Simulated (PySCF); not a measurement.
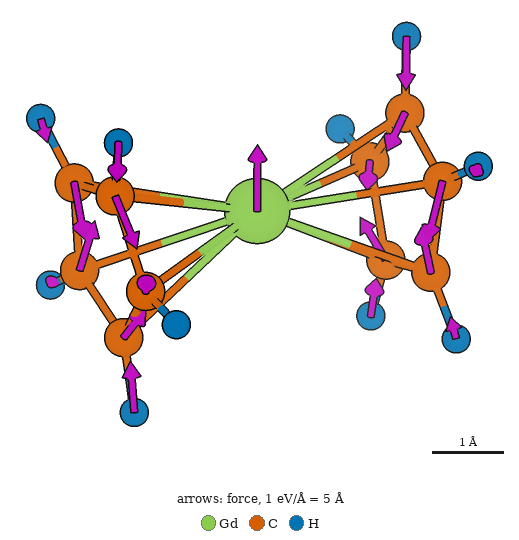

Starting geometry of C$_{10}$H$_{10}$Gd (charge +1) with the computed forces as purple arrows. Style: ball-and-stick. Shown at a tilt.

The start is a saddle point found before, displaced along its imaginary mode.

The calculation used RKS r2SCAN, Gd lcecp-1-SVP with ECP53, C def2-SVP, H def2-SVP; non-relativistic Hamiltonian with scalar-relativistic core potentials; density fitting in PySCF 2.14.0.

Input file:
```
mol = gto.M(atom='''
Gd     0.08385    -0.07085     0.00000
C     -0.10142     1.29693     2.29317
C     -1.25343     0.46001     2.26080
C     -0.81328    -0.89408     2.37612
C      0.61032    -0.89393     2.47978
C      1.05029     0.45991     2.42851
H     -0.10543     2.39185     2.28613
H     -2.29540     0.80065     2.22587
H     -1.45909    -1.77408     2.44052
H      1.24841    -1.77431     2.63344
H      2.08499     0.80079     2.53802
C     -0.10142    -1.12525    -2.44218
C     -1.25335    -0.28858    -2.30684
C     -0.81341     1.06566    -2.25557
C      0.61045     1.06551    -2.35923
C      1.05021    -0.28849    -2.47455
H     -0.10543    -2.21409    -2.56347
H     -2.29552    -0.62252    -2.31157
H     -1.45889     1.95197    -2.21615
H      1.24821     1.95221    -2.40907
H      2.08511    -0.62267    -2.62373''',
    basis={'Gd': 'lcecp-1-SVP', 'C': 'def2-SVP', 'H': 'def2-SVP'},
    ecp={'Gd': 'lcecp-1-SVP'},
    charge=1, spin=0)
mf = dft.RKS(mol, xc='R2SCAN')
mf.grids.atom_grid = (50, 194)  # f atoms: at least (60, 302), unpruned
mf = mf.density_fit()  # Gd AutoAux, C def2-universal-JKFIT, H def2-universal-JKFIT
mf.conv_tol = 1e-08; mf.max_cycle = 55
mf.kernel(dm0)
# quasi-Newton relaxation in Cartesian coordinates to a largest gradient under 0.00045 Eh/bohr, steps kept in the point group
```

Run as
```bash
OMP_NUM_THREADS=4 python run.py
```

What follows when this structure is relaxed?

It isn't relaxed: the largest force vector, on Gd1, is 0.21 eV/Å. The final displacements follow the starting forces only in part (cosine between the two patterns 0.33). The energy falls by 29.0 kJ/mol in 16 geometry steps. Largest force component: 0.17 eV/Å at the start, 0.0099 eV/Å at the end. The atom that moves furthest after the best rigid fit is H19 (0.95 Å). By element the largest moves are H 0.95 Å, Gd 0.65 Å, C 0.59 Å. Near-neighbour distances that change, for instance: Gd1–C13 2.675 → 2.614 Å, Gd1–C15 2.671 → 2.632 Å, Gd1–C4 2.670 → 2.636 Å, Gd1–C12 2.667 → 2.647 Å.

A run of the PySCF calculation behind this (21 atoms in its input) took 6.6 min of wall time on 4 threads of Arm Neoverse V2. The host was shared, so the time is rough.
